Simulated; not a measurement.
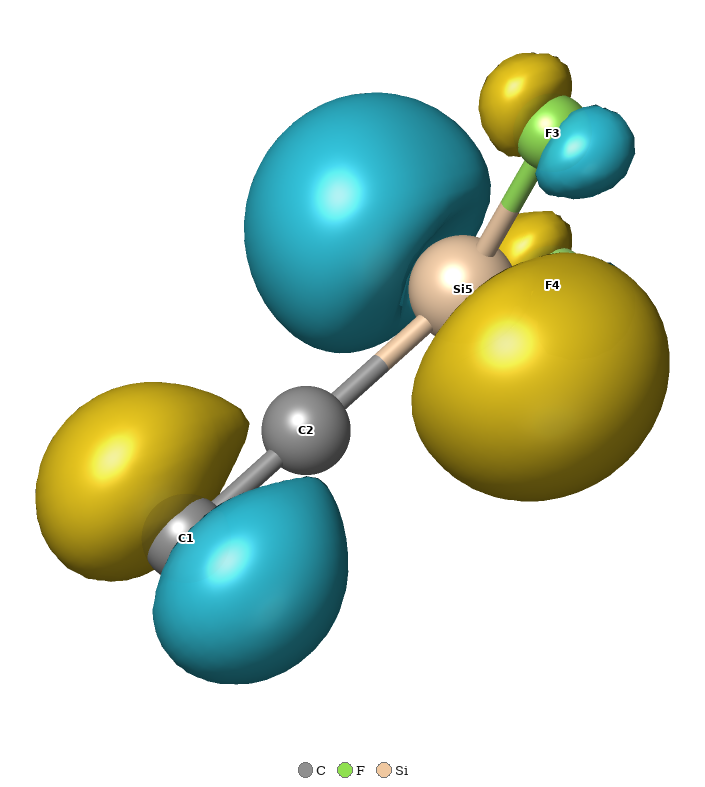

The picture shows: C2F2Si (SMILES [C]=C=[Si](F)F). The LUMO at ±0.15 Å⁻³ᐟ² (yellow and cyan are the two phases), seen at an oblique angle.

Geometry: B3LYP/6-31G*.

Level of theory: isolated molecule in a Gaussian basis; Kohn-Sham density functional theory, functional PBE0.

The calculation's input:

```
crystal:
  periodic: [false, false, false]
  atoms:
    - {symbol: C, position_ang: [-1.622154, 0.596531, -3.505339]}
    - {symbol: C, position_ang: [-1.157813, 0.703898, -2.322536]}
    - {symbol: F, position_ang: [0.260485, 2.064180, -0.177184]}
    - {symbol: F, position_ang: [-0.668148, -0.214545, 0.394301]}
    - {symbol: Si, position_ang: [-0.550826, 0.844458, -0.775712]}
basis:
  gaussian: {orbitals: def2-TZVPD}
hamiltonian: {xc: {name: PBE0}}
output: {forces: true, orbitals: {seedname: orbitals}}
```

Command:

```sh
dft run input.yaml --threads 1 --pin off --max-ram 2610MiB --events-out events.jsonl --progress --plain --runs-dir runs
```

Q: Where does this orbital lie, and at what energy?

A: By Hirshfeld shares it lies mainly on Si5 (about 50 %), C1 (about 30 %) and C2 (about 10 %); it changes sign across the molecular plane (π type); π-bonding across C1–C2. Its energy is −3.01 eV.

Timing: the run behind this (5 atoms in its input) took 21 s of wall time on one thread of AMD EPYC (Zen 3). The host was shared, and the program was a development build.
